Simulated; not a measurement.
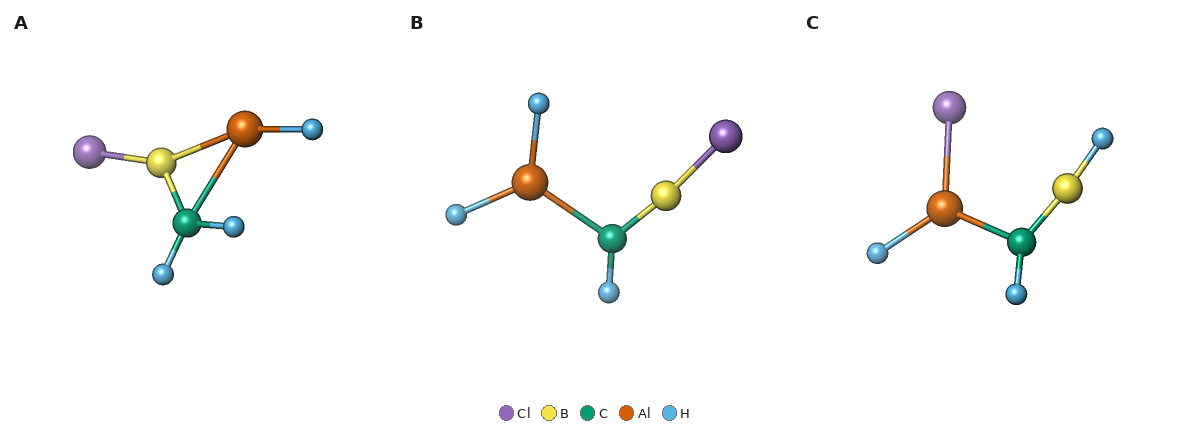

3 stationary structures of one formula. Geometries: PBE0-D4/def2-TZVP. Electronic energies: PBE-D4/def2-TZVPP, without zero-point energy. No frequency run is at hand to confirm each as a minimum. Each is one conformer, not always the lowest.

Rank them by energy, lowest first.

C is lowest (Cs); B lies 82.9 kJ/mol above it (Cs), A lies 104.1 kJ/mol above it (Cs).

Cost: 3 timed runs behind this (PBE-D4/def2-TZVPP; inputs of 7 atoms) took 1.8 to 2.1 s of wall time each, on 2 threads of Arm Neoverse V1 or Arm Neoverse V2. The hosts were shared, so the times are rough. The program was a development build.
